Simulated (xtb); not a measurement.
# GeH2ICl (SMILES [Cl][GeH2][I]) at 6 levels

Wanted: a comparison of 6 runs (GFN-FF) of GeH2ICl. 

Program for the calculation: xtb 6.7.1 later snapshot.

1 further run of the same task is left out (set aside as unsound or not needed).

## (1) Starting point

The species is GeH2ICl (5 atoms), meant as a singlet with charge 0. As SMILES, `[Cl][GeH2][I]`. Geometry: a GFN2-xTB relaxation, a rough one for these elements and not checked as a minimum.

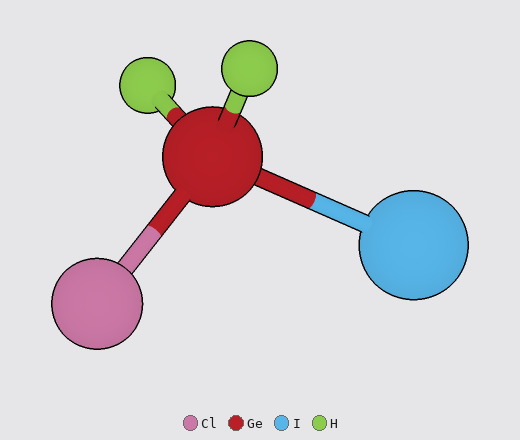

The structure, seen from a chosen angle (chlorine pink, germanium red, iodine blue, hydrogen green).

## (2) A single-point energy at GFN-FF (ALPB acetonitrile) (run 1)

The input, mol.xyz:

```xyz
5
start
Cl    -1.87726     0.78923     0.35786
Ge    -0.02020     0.00902    -0.20393
I      1.30446    -0.58710     1.81972
H     -0.18954    -1.25424    -1.01393
H      0.78255     1.04310    -0.95973
```

The run is started by

```console
$ xtb mol.xyz --gfnff -u 0 --alpb acetonitrile | tee xtb.out
```

What it wrote:

```text
* xtb version 6.7.1
[...]
      * Solvation model:               ALPB
        Solvent                        acetonitrile
[...]
        Solvent mass                       4.1050E+01 g/mol
[...]
         ::                     SUMMARY                     ::
         :::::::::::::::::::::::::::::::::::::::::::::::::::::
         :: total energy              -0.236683583908 Eh    ::
         :: total w/o Gsolv           -0.228540235644 Eh    ::
         :: w/o Gsasa/hb/shift        -0.229058371301 Eh    ::
         :: gradient norm              0.037340286135 Eh/a0 ::
         ::.................................................::
         :: bond energy               -0.254953301125 Eh    ::
         :: angle energy               0.019210621860 Eh    ::
         :: torsion energy             0.000000000000 Eh    ::
         :: repulsion energy           0.024765903881 Eh    ::
         :: electrostat energy        -0.014884440928 Eh    ::
         :: dispersion energy         -0.002679009553 Eh    ::
         :: HB energy                 -0.000000009779 Eh    ::
         :: XB energy                  0.000000000000 Eh    ::
         :: bonded atm energy          0.000000000000 Eh    ::
         :: external energy            0.000000000000 Eh    ::
[...]
molecular dipole:
                 x           y           z       tot (Debye)
 q only:        0.561      -0.230      -0.474       1.956
           -------------------------------------------------
          | TOTAL ENERGY               -0.236683583908 Eh   |
          | GRADIENT NORM               0.037340286135 Eh/α |
           -------------------------------------------------
########################################################################
[WARNING] Runtime exception occurred
-1- gfnff_setup: Could not read topology file.
########################################################################
[...]
```

Standard error:

```text
normal termination of xtb
```

Wall time 0.009 s (1 thread of Arm Neoverse V2, shared host).

## (3) The energy at GFN-FF (ALPB aniline) (run 2)

The input, .CHRG:

```
0
```

The input, .UHF:

```
0
```

The input, input.xyz:

```xyz
5

Cl    -1.87726     0.78923     0.35786
Ge    -0.02020     0.00902    -0.20393
I      1.30446    -0.58710     1.81972
H     -0.18954    -1.25424    -1.01393
H      0.78255     1.04310    -0.95973
```

The run is started by

```console
$ xtb input.xyz --gfnff --alpb aniline --scc | tee out.txt
```

What it wrote:

```text
* xtb version 6.7.1
[...]
      * Solvation model:               ALPB
        Solvent                        aniline
[...]
        Solvent mass                       9.3130E+01 g/mol
[...]
         ::                     SUMMARY                     ::
         :::::::::::::::::::::::::::::::::::::::::::::::::::::
         :: total energy              -0.237544231009 Eh    ::
         :: total w/o Gsolv           -0.228439539473 Eh    ::
         :: w/o Gsasa/hb/shift        -0.229511970574 Eh    ::
         :: gradient norm              0.037195957084 Eh/a0 ::
         ::.................................................::
         :: bond energy               -0.254953301125 Eh    ::
         :: angle energy               0.019210621860 Eh    ::
         :: torsion energy             0.000000000000 Eh    ::
         :: repulsion energy           0.024765903881 Eh    ::
         :: electrostat energy        -0.014783744757 Eh    ::
         :: dispersion energy         -0.002679009553 Eh    ::
         :: HB energy                 -0.000000009779 Eh    ::
         :: XB energy                  0.000000000000 Eh    ::
         :: bonded atm energy          0.000000000000 Eh    ::
         :: external energy            0.000000000000 Eh    ::
[...]
molecular dipole:
                 x           y           z       tot (Debye)
 q only:        0.600      -0.246      -0.496       2.076
           -------------------------------------------------
          | TOTAL ENERGY               -0.237544231009 Eh   |
          | GRADIENT NORM               0.037195957084 Eh/α |
           -------------------------------------------------
########################################################################
[WARNING] Runtime exception occurred
-1- gfnff_setup: Could not read topology file.
########################################################################
[...]
```

Standard error:

```text
normal termination of xtb
```

Wall time 0.013 s (1 thread of Arm Neoverse V2, shared host).

Runs 3 to 5 aren't shown in full; the table further down has their settings and results.

## (4) The energy at GFN-FF (ALPB thf) (run 6)

The input, input.xyz:

```xyz
5

Cl    -1.877260     0.789230     0.357860
Ge    -0.020200     0.009020    -0.203930
I      1.304460    -0.587100     1.819720
H     -0.189540    -1.254240    -1.013930
H      0.782550     1.043100    -0.959730
```

The run is started by

```console
$ xtb input.xyz --alpb thf --uhf 0 --gfnff > run.log 2> xtb.err
```

What it wrote:

```text
* xtb version 6.7.1
[...]
      * Solvation model:               ALPB
        Solvent                        thf
[...]
        Solvent mass                       7.2106E+01 g/mol
[...]
         ::                     SUMMARY                     ::
         :::::::::::::::::::::::::::::::::::::::::::::::::::::
         :: total energy              -0.238745026496 Eh    ::
         :: total w/o Gsolv           -0.228559869130 Eh    ::
         :: w/o Gsasa/hb/shift        -0.228916639399 Eh    ::
         :: gradient norm              0.037198852784 Eh/a0 ::
         ::.................................................::
         :: bond energy               -0.254953301125 Eh    ::
         :: angle energy               0.019210621860 Eh    ::
         :: torsion energy             0.000000000000 Eh    ::
         :: repulsion energy           0.024765903881 Eh    ::
         :: electrostat energy        -0.014904074413 Eh    ::
         :: dispersion energy         -0.002679009553 Eh    ::
         :: HB energy                 -0.000000009779 Eh    ::
         :: XB energy                  0.000000000000 Eh    ::
         :: bonded atm energy          0.000000000000 Eh    ::
         :: external energy            0.000000000000 Eh    ::
[...]
molecular dipole:
                 x           y           z       tot (Debye)
 q only:        0.548      -0.224      -0.468       1.918
           -------------------------------------------------
          | TOTAL ENERGY               -0.238745026496 Eh   |
          | GRADIENT NORM               0.037198852784 Eh/α |
           -------------------------------------------------
########################################################################
[WARNING] Runtime exception occurred
-1- gfnff_setup: Could not read topology file.
########################################################################
[...]
```

Standard error:

```text
normal termination of xtb
```

It took 0.013 s on 1 thread of Arm Neoverse V2, shared host.

## (5) Overview of the runs

```csv
run,level,energy (Eh),dipole moment (D),dispersion energy (kJ/mol),solvation energy (kJ/mol),wall time
1,GFN-FF (ALPB acetonitrile),-0.236684,1.96,-7.03,-21.4,0.009 s
2,GFN-FF (ALPB aniline),-0.237544,2.08,-7.03,-23.9,0.013 s
3,GFN-FF (ALPB benzene),-0.237070,1.95,-7.03,-22.4,0.009 s
4,GFN-FF (ALPB chcl3),-0.238527,2.06,-7.03,-26.4,0.013 s
5,GFN-FF (ALPB dmso),-0.237725,1.94,-7.03,-24.1,0.013 s
6,GFN-FF (ALPB thf),-0.238745,1.92,-7.03,-26.7,0.013 s
```

## (6) Summary of results

```
                                  quantity         value
     run 6: steric energy (arbitrary zero)   -0.23875 Eh
run 6: dipole moment (from atomic charges)        1.92 D
                  run 6: dispersion energy  -7.03 kJ/mol
         run 6: solvent term in the energy  -26.7 kJ/mol
```

In words: Over the runs the total energy spans 0.056 eV. All runs together took 0.07 s, the longest 0.013 s.
